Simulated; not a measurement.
# Bands of 2H-ZrCl₂ 4 layers, 2H (AA') along high-symmetry lines

2H-ZrCl₂ 4 layers, 2H (AA'); a = 3.374 Å in the plane. These bands were taken from a PBE calculation by the program (a plane-wave cutoff of 420 eV and 18 × 18 × 1 k-points). Zero is the top of the valence band.

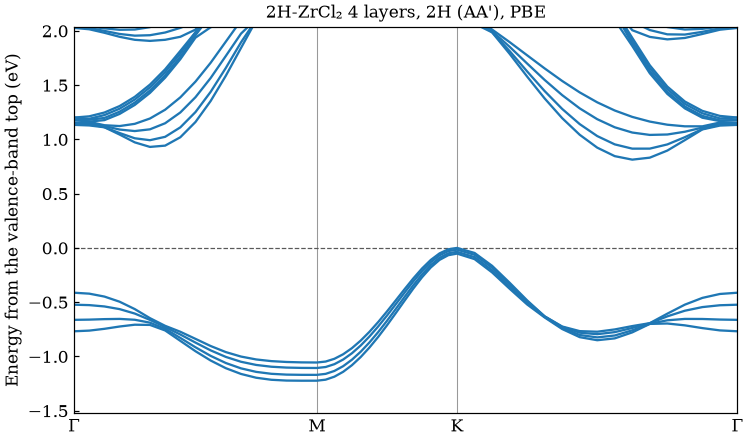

**Where on the path is the highest filled state?** At K.

**Where is the bottom of the conduction band?** Between Γ and K (about 38 % of the way from Γ).

**Is the gap on this path direct, and how large is it?** Indirect, 0.81 eV; the smallest vertical gap is 1.50 eV.

PBE as a rule gives too small a gap, so the measured one is probably larger.

Measured cost: 67 s on 4 threads of Intel Xeon Platinum 8259CL at 2.50GHz (Skylake/Cascade Lake), shared host (SCF, bands and DOS, PBE-D3(BJ), ZrCl2, 12 atoms, k-mesh 18×18×1, cutoff 420 eV).
